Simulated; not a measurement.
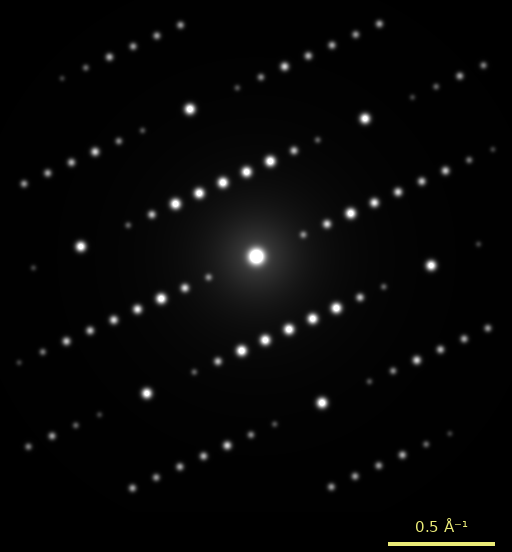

Computed electron diffraction pattern, 120 kV, single scattering only, B = 0.5 Å².

Phase: Lu2CuGe3, space group P-4m2 (No. 115), a = 3.71 Å, c = 8.14 Å. Structure: coordinates from a relaxation (final pressure about 11 GPa) with the program, DFT, PAW plane waves, pbe; the starting structure was generated, so it need not be a known form of this composition.

**Determine the zone axis from the geometry of the pattern.**

The spots form a rectangular net whose two shortest vectors correspond to d = 8.14 Å and 2.63 Å, 90.0° apart. They index as 0 0 1 (itself too weak to see) and -1 1 0, so the zone axis is ±[110] (or an equivalent direction of <110>).

**Which reflections of this zone are missing, and why?**

Reflections such as 0 0 1, 1 -1 -5, 1 -1 5 are allowed by the space group alone, but for these atoms absent or too weak to see.

Timing: the run behind this (6 atoms in its input) needed 5.2 min (wall time) on 2 threads of Arm Neoverse V2. The host was shared with other jobs. The program was a development build.
